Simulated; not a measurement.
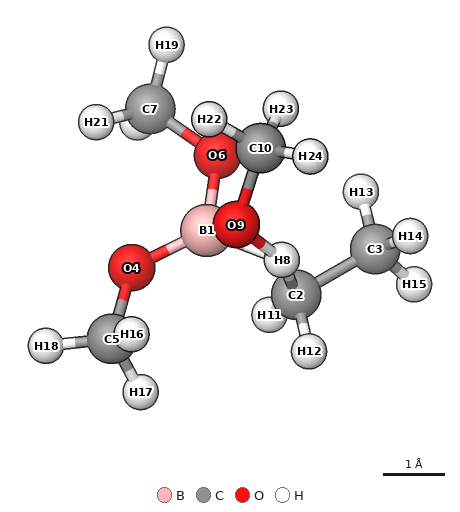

This is the input geometry for a constrained relaxation of C5H15BO3. The picture is a ball-and-stick view, seen at a tilt.

The reaction that was planned forms B1–O9, C2–H8 and breaks B1–C2, H8–O9 (atoms numbered from 1 in input order).

Level of theory: RKS PBE0-D4/def2-SVP.

Input
```yaml
crystal:
  periodic: [false, false, false]
  atoms:
    - {symbol: B, position_ang: [-0.022200, 0.195100, -0.407300]}
    - {symbol: C, position_ang: [1.628500, -0.293700, 0.293500]}
    - {symbol: C, position_ang: [1.877900, 0.084000, 1.757100]}
    - {symbol: O, position_ang: [-0.115200, 0.216900, -1.781200]}
    - {symbol: C, position_ang: [0.167600, -0.899600, -2.583700]}
    - {symbol: O, position_ang: [-0.478700, 1.286500, 0.307300]}
    - {symbol: C, position_ang: [-1.285700, 2.269700, -0.298900]}
    - {symbol: H, position_ang: [0.435100, -0.998400, 0.485300]}
    - {symbol: O, position_ang: [-0.782600, -1.262200, 0.207600]}
    - {symbol: C, position_ang: [-1.741600, -1.112700, 1.221000]}
    - {symbol: H, position_ang: [2.171100, 0.418600, -0.332400]}
    - {symbol: H, position_ang: [2.082900, -1.262900, 0.056400]}
    - {symbol: H, position_ang: [1.373300, 1.018700, 1.983700]}
    - {symbol: H, position_ang: [1.503500, -0.677700, 2.438300]}
    - {symbol: H, position_ang: [2.943200, 0.213700, 1.959300]}
    - {symbol: H, position_ang: [-0.302500, -1.798600, -2.179200]}
    - {symbol: H, position_ang: [1.247700, -1.062000, -2.655600]}
    - {symbol: H, position_ang: [-0.228900, -0.694200, -3.579500]}
    - {symbol: H, position_ang: [-1.954200, 2.667600, 0.465600]}
    - {symbol: H, position_ang: [-0.657300, 3.075400, -0.685200]}
    - {symbol: H, position_ang: [-1.865000, 1.853400, -1.122600]}
    - {symbol: H, position_ang: [-2.738800, -1.115300, 0.773900]}
    - {symbol: H, position_ang: [-1.599600, -0.171300, 1.758900]}
    - {symbol: H, position_ang: [-1.658700, -1.951000, 1.917800]}
basis:
  gaussian: {orbitals: def2-SVP}
hamiltonian: {xc: pbe0, dispersion: d4}
relax: {f_tol: 0.08, max_steps: 120, escape_saddle: false, constraints: [{distance: [0, 8]}, {distance: [1, 7]}, {distance: [0, 1]}, {distance: [7, 8]}]}
```

Launched with:
```bash
dft run in.yaml --threads 4 --pin off --events-out ev --progress --plain --max-ram 66560MiB --backend cpu
```

Q: Where does the constrained relaxation end?

A: Over 3 geometry steps the energy falls by 2.34 kcal/mol. Largest force component left free by the constraints: 0.63 eV/Å at the start, 0.045 eV/Å at the end. The atom that moves furthest after the best rigid fit is H11 (0.17 Å). Largest moves by element: H 0.17 Å, C 0.06 Å, O 0.05 Å, B 0.03 Å. Some distances before and after: B1–H8 1.559 → 1.495 Å, C5–H17 1.095 → 1.107 Å, C10–H22 1.093 → 1.104 Å, C2–C3 1.532 → 1.522 Å. Among the angles between lasting bonds that change: H8–C2–H11 146.2° → 135.0°, C3–C2–H8 97.6° → 103.3°, C2–H8–O9 152.6° → 157.7°. The run took of the order of 110 core-seconds on a shared host.

History of the run:

```
step  E − E(0), kcal/mol  largest force component, eV/Å
   0                0.00                         0.6299
   1               -1.83                         0.3194
   2               -2.28                         0.1238
   3               -2.34                         0.0451
```

Final geometry:

```xyz
24

B    -0.0475    0.1916   -0.3938
C     1.6068   -0.2824    0.3086
C     1.9110    0.1149    1.7463
O    -0.0831    0.2220   -1.7661
C     0.1869   -0.9057   -2.5466
O    -0.4624    1.2883    0.3220
C    -1.2516    2.2777   -0.2824
H     0.3997   -0.9815    0.4170
O    -0.8191   -1.2769    0.1788
C    -1.7675   -1.1600    1.2084
H     2.0216    0.4526   -0.4019
H     2.0873   -1.2368    0.0270
H     1.4214    1.0698    1.9874
H     1.5426   -0.6375    2.4631
H     2.9926    0.2280    1.9199
H    -0.3554   -1.7923   -2.1787
H     1.2685   -1.1398   -2.5655
H    -0.1287   -0.7011   -3.5812
H    -1.9162    2.7146    0.4797
H    -0.6243    3.0869   -0.6958
H    -1.8661    1.8747   -1.1037
H    -2.7831   -1.1310    0.7765
H    -1.6251   -0.2412    1.8031
H    -1.7085   -2.0349    1.8781
```

After the run, drawn alike:

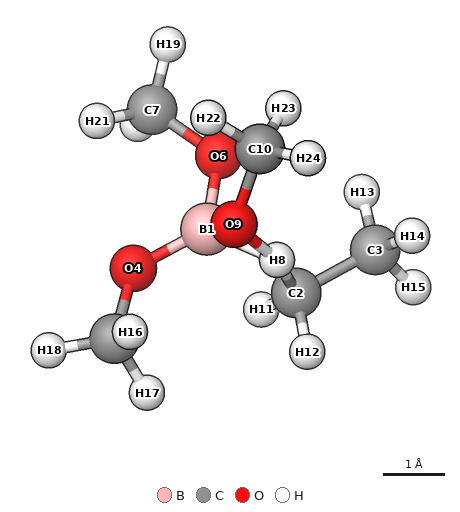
